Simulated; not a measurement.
**Geometry relaxation of TiMo4S8 (part 1 of 3)**

The run: geometry relaxation of TiMo4S8 (slab, 13 atoms in the cell). Method and program: DFT PBE+D3(BJ), scalar-relativistic, plane waves, PAW, spin-polarised.

It belongs to a series of runs on one base structure; here: Ti at a top S site, atoms relaxed. Figures and captions count atoms from 1; the log counts them from 0 in places.

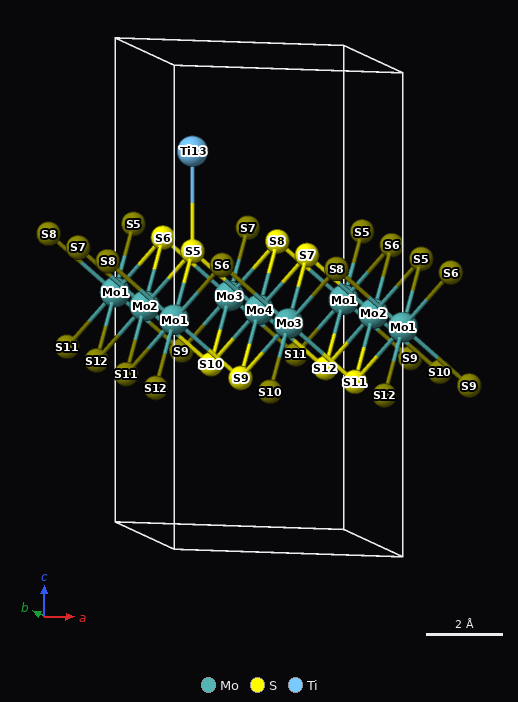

Fig. 1: The input geometry (ball-and-stick view of the cell of the calculation, with the vacuum cut short, seen slightly off an axis; neighbours outside the cell are drawn fainter; atoms are numbered from 1 in the order of the input). An atom can appear more than once, as a periodic image. Near neighbours in the periodic cell (some may lie outside the picture): Mo has 6 S at 2.42 Å; S has 3 Mo at 2.42 Å and 1 Ti at 2.66 Å; S has 3 Mo at 2.42 Å; Ti has 1 S at 2.66 Å.

### Input
```yaml
crystal:
  lattice:
    - [6.2726837298, 0.0, 0.0]
    - [-3.1363418649, 5.4323034599, 0.0]
    - [0.0, 0.0, 22.875221793]
  atoms:
    - { symbol: Mo, position: [0.0, 0.0, 0.4418584872] }
    - { symbol: Mo, position: [0.0, 0.5, 0.4418584872] }
    - { symbol: Mo, position: [0.5, 0.0, 0.4418584872] }
    - { symbol: Mo, position: [0.5, 0.5, 0.4418584872] }
    - { symbol: S, position: [0.1666666667, 0.3333333333, 0.5121358778] }
    - { symbol: S, position: [0.1666666667, 0.8333333333, 0.5121358778] }
    - { symbol: S, position: [0.6666666667, 0.3333333333, 0.5121358778] }
    - { symbol: S, position: [0.6666666667, 0.8333333333, 0.5121358778] }
    - { symbol: S, position: [0.3333333333, 0.1666666667, 0.3715810967] }
    - { symbol: S, position: [0.3333333333, 0.6666666667, 0.3715810967] }
    - { symbol: S, position: [0.8333333333, 0.1666666667, 0.3715810967] }
    - { symbol: S, position: [0.8333333333, 0.6666666667, 0.3715810967] }
    - { symbol: Ti, position: [0.1666666667, 0.3333333333, 0.6284189033], spin: 2.0 }
basis:
  ecutwfc: 420.0
  fft_grid_basis: typed
kpoints:
  mp_grid: { grid: [6, 6, 1] }
hamiltonian:
  xc: pbe
  dispersion: d3bj
  pseudopotentials: { kind: paw }
scf:
  occupations: { method: gaussian, width: 0.05 }
output:
  forces: true
  eigenvalues: true
  populations: true
efield:
  axis: 3
  dipole_correction: true
  ramp_width: 0.04
magnetization:
  spin_polarized: true
relax:
  adjacent_minimum: "off"
  f_tol: 0.04
  max_steps: 40
```

Command:
```bash
dft run input.yaml --threads 4 --pin off --max-ram 8847MiB --backend cpu --events-out ev --progress --plain --runs-dir out
```

### The program's output
```
Engine: dft, aarch64-unknown-linux-gnu
Pseudopotentials: kind: paw
Pseudopotential: Mo, paw, valence charge 14, recommended cutoff 420 eV (normal), Mo.paw
Pseudopotential: S, paw, valence charge 6, recommended cutoff 420 eV (normal), S.paw
Pseudopotential: Ti, paw, valence charge 12, recommended cutoff 420 eV (normal), Ti.paw
Functional definition: PBE
  parameter kappa = 0.804
  parameter beta = 0.06672455060314922
  exchange = pbe_x(kappa = kappa, mu = beta*pi^2/3)
  correlation = pbe_c(beta = beta)
Crystal: 13 atoms, lattice volume = 779.476 Å³
Basis set: ecut = 420 eV, 15293 PW (Γ), exchange–correlation on 90×90×320 points (8 copies of the dense FFT grid, shifted against one another)
Bands: 72, of which v1, the nominal top of the filled ones, is band 58 counted from 1 (57 counted from 0)
Symmetry: 6 space group operations
k-points: 7 of 36 (time reversal used)
Non-local potential: Mo, projectors of the file, l = 0: 3, l = 1: 2, l = 2: 2, l = 3: 1
Non-local potential: S, projectors of the file, l = 0: 2, l = 1: 2, l = 2: 2
Non-local potential: Ti, projectors of the file, l = 0: 3, l = 1: 2, l = 2: 3, l = 3: 1
PAW form: soft (Blöchl's): semilocal exchange-correlation on the pseudo side does not see the compensation charge
PAW one-centre angular grid: Mo, 590 points (default); XC on 64 Gauss nodes
PAW one-centre angular grid: S, 110 points (default); XC on 64 Gauss nodes
PAW one-centre angular grid: Ti, 590 points (default); XC on 64 Gauss nodes
Initial density: superposition of atomic densities (neutral atoms: chi_scale 0, normalization atom)
Starting moments: Σ|m| = 2 μB on 1 of 13 sites
Initial wavefunctions: pseudopotential atomic-orbital guess
Functional: x = pbe(κ = 0.804, μ = 0.2195149727645171), c = pbe(β = 0.06672455060314922)
SCF iter   1: F=—  HF=-29554.910401 eV  |F-HF|=—  |Δ(HF+E_count)|=         —  Δρ=2.39e-2 (↑2.39e-2 ↓2.24e-2)  dr2=3.94e1  dr2_m=1.13e-1  M=1.638 μB ∫|m|=2.079 μB  β_m=1.00  ethr=3.10e-3  p=0.000 e·Å  D=4.12e-8 V/Å  ΔV_dip=-0.00 eV  dr2_dipole=6.89e0  V_vac-E_F(+/−)=5.27/5.27 eV  ⟨swp⟩=9.0  Hψ=4762  notcnv=0
Mixer restart at iter 1: flushing history
efield: sawtooth ramp at fractional position 0.9800 (placed from the atoms, in the widest stretch of the axis that holds none; the zero of the levels goes with the place), width 0.0400; the density the first Hamiltonian is built on has a dipole p = 0.000 e·Å; the dipole correction subtracts the counter field D = 4.12e-8 V/Å, which shifts the + side's vacuum level by -0.00 eV against the − side's; the planar-averaged density in the ramp window peaks in size at 1.9e-6 e/Å³
preconditioner: auto → LDOS  [metal: Δε(μ)=0.007 eV  Ē_g=7.767 eV  σ=0.050 eV  W_gap=0.08  n_scr=80 (ndim 8)  ℏωp=11.6 eV  f_vac=0.623  D(μ)=27.18/eV (n_scr^D=228)]
spin=Collinear: LDOS preconditioning applied to the charge; magnetization (m = ρ↑ − ρ↓) channel mixes plain (no charge-response kernel on spin).
SCF iter   2: F=—  HF=-29551.296823 eV  |F-HF|=—  |Δ(HF+E_count)|=    3.61e0  Δρ=1.75e-2 (↑1.75e-2 ↓1.70e-2)  dr2=2.40e1  dr2_m=3.07e-2  M=1.874 μB ∫|m|=2.230 μB  β_m=0.59  ethr=3.10e-3  p=0.111 e·Å  D=2.57e-2 V/Å  ΔV_dip=-0.59 eV  dr2_dipole=4.70e0  V_vac-E_F(+/−)=4.51/5.10 eV  ⟨swp⟩=2.5  Hψ=1699  notcnv=0  defer=82
density mixer auto → msr1: a metal under ldos (density of states about μ 1.28 of a free-electron gas's, 80 screened modes)
SCF iter   3: F=—  HF=-29547.936121 eV  |F-HF|=—  |Δ(HF+E_count)|=    3.36e0  Δρ=9.12e-3 (↑9.12e-3 ↓7.61e-3)  dr2=8.46e0  dr2_m=1.62e-1  M=2.093 μB ∫|m|=2.436 μB  β_m=0.60  ethr=3.10e-3  p=0.524 e·Å  D=1.22e-1 V/Å  ΔV_dip=-2.78 eV  dr2_dipole=2.20e0  V_vac-E_F(+/−)=2.39/5.17 eV  ⟨swp⟩=4.4  Hψ=2123  notcnv=0  defer=83
SCF iter   4: F=—  HF=-29547.811501 eV  |F-HF|=—  |Δ(HF+E_count)|=   1.25e-1  Δρ=5.95e-3 (↑5.95e-3 ↓4.68e-3)  dr2=1.14e0  dr2_m=1.04e-1  M=2.840 μB ∫|m|=2.993 μB  β_m=0.54  ethr=3.10e-3  p=0.302 e·Å  D=7.01e-2 V/Å  ΔV_dip=-1.60 eV  dr2_dipole=8.47e-2  V_vac-E_F(+/−)=3.76/5.36 eV  ⟨swp⟩=3.3  Hψ=1542  notcnv=0  defer=66
SCF iter   5: F=—  HF=-29547.858896 eV  |F-HF|=—  |Δ(HF+E_count)|=   4.74e-2  Δρ=3.68e-3 (↑3.68e-3 ↓2.36e-3)  dr2=1.21e-1  dr2_m=5.24e-2  M=2.939 μB ∫|m|=3.140 μB  β_m=0.77  ethr=9.86e-4  p=0.324 e·Å  D=7.51e-2 V/Å  ΔV_dip=-1.72 eV  dr2_dipole=2.16e-2  V_vac-E_F(+/−)=3.53/5.24 eV  ⟨swp⟩=2.2  Hψ=1402  notcnv=0  defer=62
SCF iter   6: F=—  HF=-29547.989952 eV  |F-HF|=—  |Δ(HF+E_count)|=         —  Δρ=1.50e-3 (↑1.50e-3 ↓6.81e-4)  dr2=5.46e-2  dr2_m=4.14e-3  M=3.194 μB ∫|m|=3.388 μB  β_m=0.77  ethr=1.05e-4  p=0.382 e·Å  D=8.88e-2 V/Å  ΔV_dip=-2.03 eV  dr2_dipole=1.01e-3  V_vac-E_F(+/−)=3.16/5.19 eV  ⟨swp⟩=4.1  Hψ=2125  notcnv=0  defer=63
SCF iter   7: F=—  HF=-29548.007416 eV  |F-HF|=—  |Δ(HF+E_count)|=   1.75e-2  Δρ=6.66e-4 (↑6.66e-4 ↓4.18e-4)  dr2=6.09e-3  dr2_m=1.48e-3  M=3.226 μB ∫|m|=3.410 μB  β_m=0.79  ethr=4.70e-5  p=0.416 e·Å  D=9.66e-2 V/Å  ΔV_dip=-2.21 eV  dr2_dipole=1.19e-3  V_vac-E_F(+/−)=2.97/5.18 eV  ⟨swp⟩=3.2  Hψ=1784  notcnv=0  defer=65
SCF iter   8: F=—  HF=-29548.010065 eV  |F-HF|=—  |Δ(HF+E_count)|=   2.65e-3  Δρ=2.54e-4 (↑2.54e-4 ↓1.62e-4)  dr2=5.01e-3  dr2_m=1.22e-4  M=3.251 μB ∫|m|=3.425 μB  β_m=0.87  ethr=5.25e-6  p=0.419 e·Å  D=9.73e-2 V/Å  ΔV_dip=-2.22 eV  dr2_dipole=1.32e-3  V_vac-E_F(+/−)=2.95/5.18 eV  ⟨swp⟩=2.3  Hψ=1902  notcnv=0  defer=67
SCF iter   9: F=—  HF=-29548.009873 eV  |F-HF|=—  |Δ(HF+E_count)|=   1.92e-4  Δρ=1.12e-4 (↑1.12e-4 ↓8.45e-5)  dr2=1.29e-3  dr2_m=2.89e-5  M=3.268 μB ∫|m|=3.431 μB  β_m=0.80  ethr=4.32e-6  p=0.421 e·Å  D=9.78e-2 V/Å  ΔV_dip=-2.24 eV  dr2_dipole=5.48e-4  V_vac-E_F(+/−)=2.94/5.18 eV  ⟨swp⟩=2.9  Hψ=1223  notcnv=0  defer=68
SCF iter  10: F=—  HF=-29548.009701 eV  |F-HF|=—  |Δ(HF+E_count)|=   1.72e-4  Δρ=5.41e-5 (↑5.31e-5 ↓5.41e-5)  dr2=4.77e-4  dr2_m=1.23e-5  M=3.270 μB ∫|m|=3.431 μB  β_m=0.89  ethr=1.11e-6  p=0.419 e·Å  D=9.73e-2 V/Å  ΔV_dip=-2.23 eV  dr2_dipole=2.18e-4  V_vac-E_F(+/−)=2.95/5.18 eV  ⟨swp⟩=1.9  Hψ=1156  notcnv=0  defer=68
SCF iter  11: F=—  HF=-29548.010233 eV  |F-HF|=—  |Δ(HF+E_count)|=   5.32e-4  Δρ=4.33e-5 (↑4.33e-5 ↓3.32e-5)  dr2=9.22e-5  dr2_m=6.14e-6  M=3.266 μB ∫|m|=3.427 μB  β_m=0.94  ethr=4.11e-7  p=0.416 e·Å  D=9.66e-2 V/Å  ΔV_dip=-2.21 eV  dr2_dipole=2.97e-5  V_vac-E_F(+/−)=2.97/5.17 eV  ⟨swp⟩=2.7  Hψ=1555  notcnv=0  defer=69
SCF iter  12: F=—  HF=-29548.010399 eV  |F-HF|=—  |Δ(HF+E_count)|=   1.65e-4  Δρ=4.39e-5 (↑4.39e-5 ↓1.60e-5)  dr2=4.41e-5  dr2_m=3.66e-6  M=3.259 μB ∫|m|=3.422 μB  β_m=0.93  ethr=7.95e-8  p=0.414 e·Å  D=9.62e-2 V/Å  ΔV_dip=-2.20 eV  dr2_dipole=6.30e-6  V_vac-E_F(+/−)=2.97/5.17 eV  ⟨swp⟩=3.2  Hψ=1785  notcnv=0  defer=70
SCF iter  13: F=-29548.010398 eV  HF=-29548.010398 eV  |F-HF|=2.63e-7  |Δ(HF+E_count)|=   5.27e-7  Δρ=2.08e-5 (↑2.08e-5 ↓9.58e-6)  dr2=4.18e-6  dr2_m=8.73e-7  M=3.259 μB ∫|m|=3.424 μB  ethr=3.45e-8  p=0.415 e·Å  D=9.63e-2 V/Å  ΔV_dip=-2.20 eV  dr2_dipole=3.04e-7  V_vac-E_F(+/−)=2.97/5.17 eV  ⟨swp⟩=17.3  Hψ=5154  notcnv=0
WARN: dispersion: an atom stands within reach of a switch of its C6 between two reference coordination numbers of its element: through that C6 alone, e_disp changes by 0.025 eV or more while the distances to its neighbours run over a stretch of 0.05 Å that contains this geometry (sites counted from 0 in the run's list of atoms or, in a supercell that it derives, in that cell's: here a list of 13) — site 12 (Ti): coordination number 0.995 (about 0.94 to 1.05 with every neighbour 0.05 Å farther or nearer), switch near 0.915 between the references 1.830 (weight 0.76) and 0.000 (weight 0.24), e_disp changing by some 0.05 eV. This is how the published method behaves, and the energy and the forces stay consistent. Where you compare this geometry's total energy with another's, compare their components.e_disp too, and, where the geometries are yours to choose, keep both on one side of the switch, which a site's coordination number tells: a relaxation that ends in reach of it can search the other side under relax.adjacent_minimum: search, except where no move that the cell, the constraints and the symmetry allow carries the atom there
SCF 1 converged in 13 iterations: F = -29548.010398 eV  dr2 = 4.18e-6
  greatest PAW one-centre occupation: 0.999 electrons in one spin orbital (limit 2), on the Ti atom at site 12 (counted from 0), in its partial waves of l = 0
relax step   1: F+E_penalty+E_count = -29548.01039841 eV  Δ(F+E_penalty+E_count) = +0.000e0 eV  max|allowed force component| = 7.115e-1 eV/Å  Δτ_max = 0.0000 Å  (13 SCF iters, dr2 threshold 4.00e-5 eV, accepted)
Initial density: handed on by an earlier stage of this run
Starting moments: Σ|m| = 2 μB on 1 of 13 sites; this step starts from the density that it was given
Initial wavefunctions: those handed on with the density
iter 1 solved again at ethr=6.08e-5 eV; its pass at ethr=3.10e-3 eV (dr2=7.05e-2 eV) is discarded
SCF iter   1: F=—  HF=-29548.020146 eV  |F-HF|=—  |Δ(HF+E_count)|=         —  Δρ=4.89e-3 (↑4.89e-3 ↓1.64e-3)  dr2=6.33e-2  dr2_m=5.08e-2  M=3.246 μB ∫|m|=3.384 μB  β_m=1.00  ethr=6.08e-5  p=0.415 e·Å  D=9.63e-2 V/Å  ΔV_dip=-2.20 eV  dr2_dipole=2.00e-4  V_vac-E_F(+/−)=2.98/5.18 eV  ⟨swp⟩=2.0  Hψ=3260  notcnv=0  defer=81
efield: sawtooth ramp at fractional position 0.9800 (handed on by an earlier solve), width 0.0400; the density the first Hamiltonian is built on has a dipole p = 0.415 e·Å; the dipole correction subtracts the counter field D = 9.63e-2 V/Å, which shifts the + side's vacuum level by -2.20 eV against the − side's; the planar-averaged density in the ramp window peaks in size at 1.5e-6 e/Å³
preconditioner: auto → LDOS  [metal: Δε(μ)=0.025 eV  Ē_g=6.936 eV  σ=0.050 eV  W_gap=0.27  n_scr=78 (ndim 8)  ℏωp=11.6 eV  f_vac=0.640  D(μ)=8.12/eV (n_scr^D=38)]
spin=Collinear: LDOS preconditioning applied to the charge; magnetization (m = ρ↑ − ρ↓) channel mixes plain (no charge-response kernel on spin).
SCF iter   2: F=—  HF=-29548.115889 eV  |F-HF|=—  |Δ(HF+E_count)|=   9.57e-2  Δρ=1.93e-3 (↑1.93e-3 ↓1.55e-3)  dr2=3.08e-2  dr2_m=4.04e-4  M=3.241 μB ∫|m|=3.384 μB  β_m=0.34  ethr=5.46e-5  p=0.420 e·Å  D=9.76e-2 V/Å  ΔV_dip=-2.23 eV  dr2_dipole=4.42e-4  V_vac-E_F(+/−)=2.95/5.18 eV  ⟨swp⟩=3.1  Hψ=1976  notcnv=0  defer=81
density mixer auto → msr1: a metal under ldos (density of states about μ 1.29 of a free-electron gas's, 80 screened modes)
SCF iter   3: F=—  HF=-29548.121665 eV  |F-HF|=—  |Δ(HF+E_count)|=   5.78e-3  Δρ=1.32e-3 (↑6.93e-4 ↓1.32e-3)  dr2=7.61e-3  dr2_m=1.10e-3  M=3.249 μB ∫|m|=3.399 μB  β_m=0.54  ethr=2.65e-5  p=0.431 e·Å  D=1.00e-1 V/Å  ΔV_dip=-2.29 eV  dr2_dipole=2.46e-4  V_vac-E_F(+/−)=2.90/5.19 eV  ⟨swp⟩=3.1  Hψ=1744  notcnv=0  defer=81
SCF iter   4: F=—  HF=-29548.130041 eV  |F-HF|=—  |Δ(HF+E_count)|=   8.38e-3  Δρ=4.07e-4 (↑2.91e-4 ↓4.07e-4)  dr2=1.09e-3  dr2_m=6.57e-5  M=3.254 μB ∫|m|=3.406 μB  β_m=0.73  ethr=6.56e-6  p=0.425 e·Å  D=9.86e-2 V/Å  ΔV_dip=-2.25 eV  dr2_dipole=1.47e-4  V_vac-E_F(+/−)=2.93/5.18 eV  ⟨swp⟩=2.2  Hψ=1813  notcnv=0  defer=78
SCF iter   5: F=—  HF=-29548.131212 eV  |F-HF|=—  |Δ(HF+E_count)|=   1.17e-3  Δρ=4.31e-5 (↑4.31e-5 ↓3.07e-5)  dr2=5.91e-5  dr2_m=4.49e-6  M=3.257 μB ∫|m|=3.411 μB  β_m=0.79  ethr=9.42e-7  p=0.420 e·Å  D=9.74e-2 V/Å  ΔV_dip=-2.23 eV  dr2_dipole=2.01e-5  V_vac-E_F(+/−)=2.95/5.18 eV  ⟨swp⟩=2.4  Hψ=1795  notcnv=0  defer=78
SCF iter   6: F=—  HF=-29548.131238 eV  |F-HF|=—  |Δ(HF+E_count)|=   2.57e-5  Δρ=1.90e-5 (↑1.90e-5 ↓1.26e-5)  dr2=5.46e-6  dr2_m=1.11e-6  M=3.257 μB ∫|m|=3.412 μB  β_m=0.82  ethr=5.09e-8  p=0.418 e·Å  D=9.71e-2 V/Å  ΔV_dip=-2.22 eV  dr2_dipole=8.00e-7  V_vac-E_F(+/−)=2.96/5.18 eV  ⟨swp⟩=2.6  Hψ=1709  notcnv=0  defer=78
SCF iter   7: F=-29548.131240 eV  HF=-29548.131242 eV  |F-HF|=2.15e-6  |Δ(HF+E_count)|=   3.92e-6  Δρ=1.34e-5 (↑1.34e-5 ↓6.44e-6)  dr2=3.00e-6  dr2_m=5.06e-7  M=3.257 μB ∫|m|=3.412 μB  ethr=4.71e-9  p=0.418 e·Å  D=9.69e-2 V/Å  ΔV_dip=-2.22 eV  dr2_dipole=2.72e-7  V_vac-E_F(+/−)=2.96/5.18 eV  ⟨swp⟩=12.1  Hψ=5088  notcnv=0
SCF 2 converged in 7 iterations: F = -29548.131240 eV  dr2 = 3.00e-6
```

Time and hardware: the PBE+D3(BJ) relaxation behind this (13 atoms in its input) needed 3.1 min of wall time on 4 threads of Arm Neoverse V2, with a peak memory of 1.9 GiB. The host was shared, so the time is rough. The program was a development build.
